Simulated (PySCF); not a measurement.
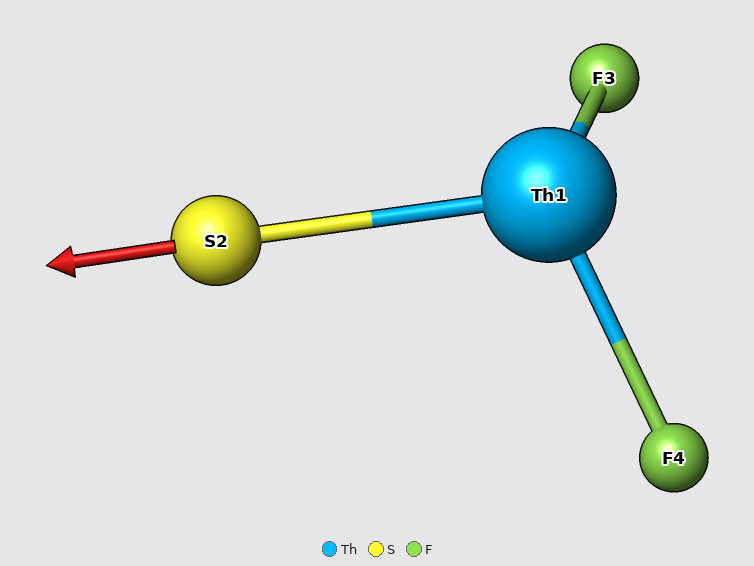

The arrows show one normal mode. The species is neutral and a spin singlet. Harmonic vibrations computed with RKS-based PBE, Th Stuttgart RSC 1997 with ECP60, S def2-SVP, F def2-SVP; scalar-relativistic core potentials; density fitting (PySCF 2.14.0) at a stationary point of the same level.

Q: Describe the motion.

A: Mostly Th–S stretching.

Q: At what wavenumber does it lie?

A: 438 cm⁻¹, symmetry a' in Cs, infrared intensity 68 km/mol; it is mode 4 of 6 counted from the lowest.

The search tried a few shapes and spins; others may lie lower.

The PySCF run behind this (4 atoms in its input) took 83 s on 4 threads of Intel Xeon 6975P-C (Granite Rapids). The host was shared, so the time is rough.
